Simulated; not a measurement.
H2O···OSi

Input

```
crystal:
  periodic: [false, false, false]
  atoms:
    - {symbol: H, position_ang: [-0.487793, 0.426093, -0.620253]}
    - {symbol: O, position_ang: [0.015273, -1.726342, -0.467511]}
    - {symbol: Si, position_ang: [0.509582, -1.237605, 0.887086]}
    - {symbol: O, position_ang: [-0.301286, 0.894819, 0.207952]}
    - {symbol: H, position_ang: [0.264323, 1.643135, -0.007275]}
basis:
  gaussian: {orbitals: def2-TZVPP}
hamiltonian: {xc: pbe0, dispersion: d4}
output: {orbitals: {seedname: orbitals}}
```

Run with:

```sh
dft run in.yaml --threads 2 --pin off --events-out ev --progress --plain --max-ram 4352MiB
```

The product side of a reaction path; geometry: PBE0-D4/def2-TZVP.

The calculation used an electronic-structure code, RKS PBE0-D4/def2-TZVPP.

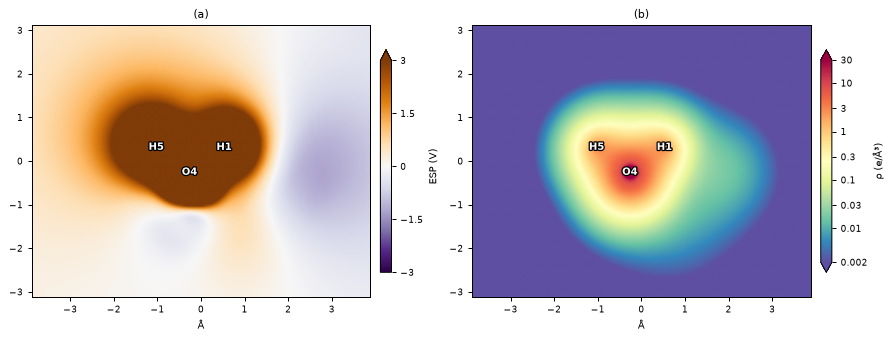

Figure 1. (a) molecular electrostatic potential; (b) electron density on the plane of atoms H1, O4 and H5.

Q: Interpret the plot.

A: The plane passes through H and O nuclei. O–H (0.96 Å): ρ is about 3.8 e/Å³ halfway. Outside the dense part of the complex the potential is most negative (−1.2 V) near O2, which lies off the plane.

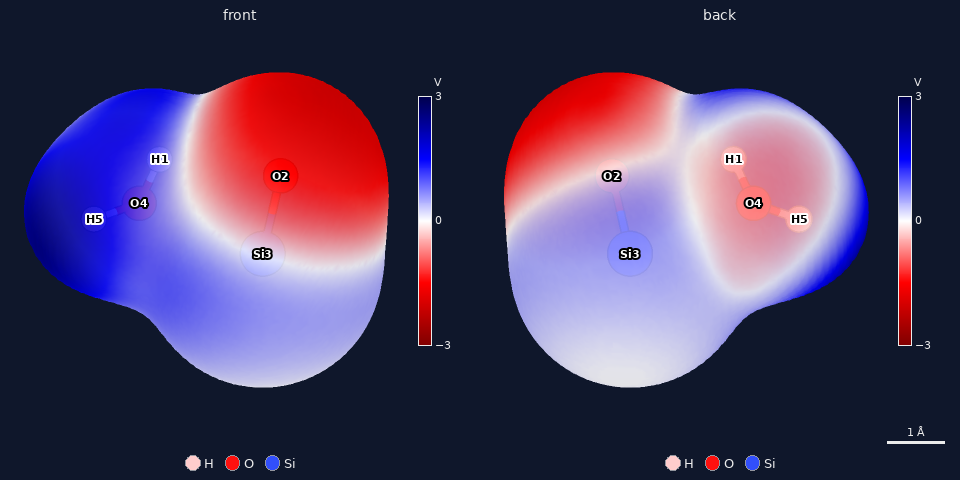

Figure 2. The molecular electrostatic potential painted on the density surface at 0.001 e/bohr³, seen from the front and from behind; red is negative and blue positive.

Q: Where is the surface potential most negative and most positive?

A: The most negative region (about −1.9 V, or −44 kcal/mol for a unit charge) lies over O2, the most positive (about +2.6 V, or +60 kcal/mol for a unit charge) over H5. O2 is a likely acceptor of a hydrogen bond.

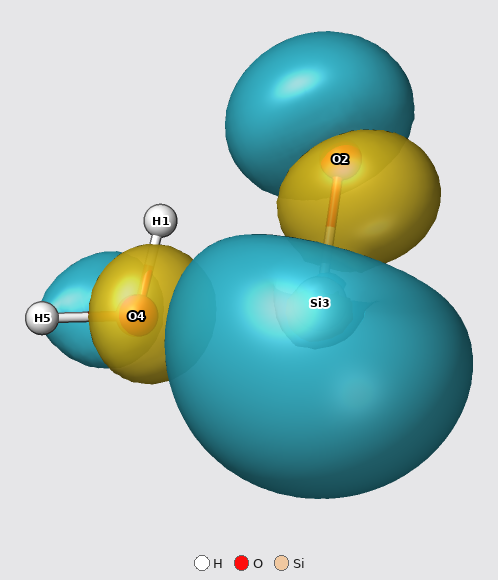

Figure 3. The HOMO at ±0.1 Å⁻³ᐟ² (yellow and cyan are the two phases), seen at a tilt.

Q: Where does this orbital lie, and at what energy?

A: Its weight (Hirshfeld) is mainly on Si3 (about 55 %), O2 (about 30 %) and O4 (about 10 %). Its energy is −7.81 eV.

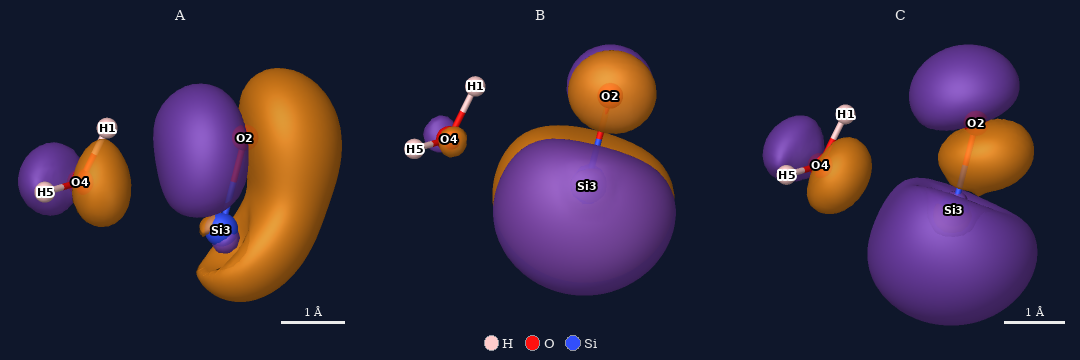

Figure 4. Three frontier orbitals at ±0.1 Å⁻³ᐟ² (orange and purple are the two phases), in no order.

Q: Order the three orbitals by energy and name them.

A: A is the HOMO−1 (−8.60 eV). Its weight (Hirshfeld) is mainly on O2 (about 70 %), Si3 (about 20 %) and O4 (about 5 %). C is the HOMO (−7.81 eV). By Hirshfeld shares it lies mainly on Si3 (about 55 %), O2 (about 30 %) and O4 (about 10 %). B is the LUMO (−1.40 eV). By Hirshfeld shares it lies mainly on Si3 (about 80 %) and O2 (about 15 %).

Q: What is the HOMO–LUMO gap?

A: 6.41 eV between the orbital energies.

The PBE0-D4/def2-TZVPP run behind this (5 atoms in its input) needed 1.1 s on 2 threads of Arm Neoverse V1. The host was shared, so the time is rough. The program was a development build.
